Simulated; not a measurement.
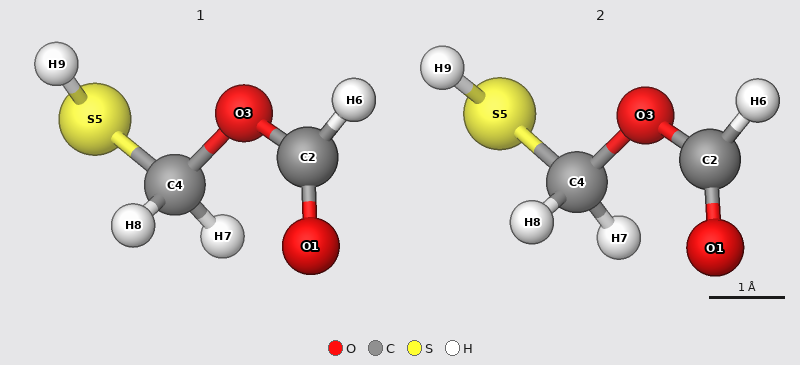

Two geometries of C$_{2}$H$_{4}$O$_{2}$S, drawn at one scale. One is the start of a relaxation, the other its converged end. A ball-and-stick model, seen from a free direction.

Theory: RKS BLYP/def2-SVP. (no spin polarisation; force threshold 0.02 eV/Å; at most 50 steps)

Which of the two is the end point?

Answer. Structure 2 is the relaxed one. The run was meant to prepare an end point of a later path (hydrogen shift) calculation, from a guessed geometry; whether the relaxed structure still is that end point isn't judged here. The atom that moves furthest after the best rigid fit is H9 (0.21 Å). Largest moves by element: H 0.21 Å, S 0.12 Å, O 0.06 Å, C 0.05 Å. Among the contacts that change: S5–H9 1.300 → 1.365 Å, O3–C4 1.520 → 1.458 Å, C4–S5 1.763 → 1.822 Å, C2–H6 1.092 → 1.120 Å. Bond angles that change, for instance: S5–C4–H7 111.2° → 106.8°, O3–C4–H7 106.4° → 109.9°. Over 7 accepted moves (8 points after the start) the energy falls by 4.20 kcal/mol. The largest force component goes from 2 to 0.012 eV/Å. The line search rejected the trial step at point 3 of the run, counted from 0.

Run time: the BLYP/def2-SVP relaxation behind this (9 atoms in its input) took 22 s on 2 threads of AMD EPYC 7R43 (Zen 3), with a peak memory of 0.14 GiB. Command: `dft run input.yaml --threads 2 --pin off --max-ram 3072MiB --backend cpu --events-out ev --progress --plain --runs-dir out`. The host was shared with other jobs. The program was a development build.
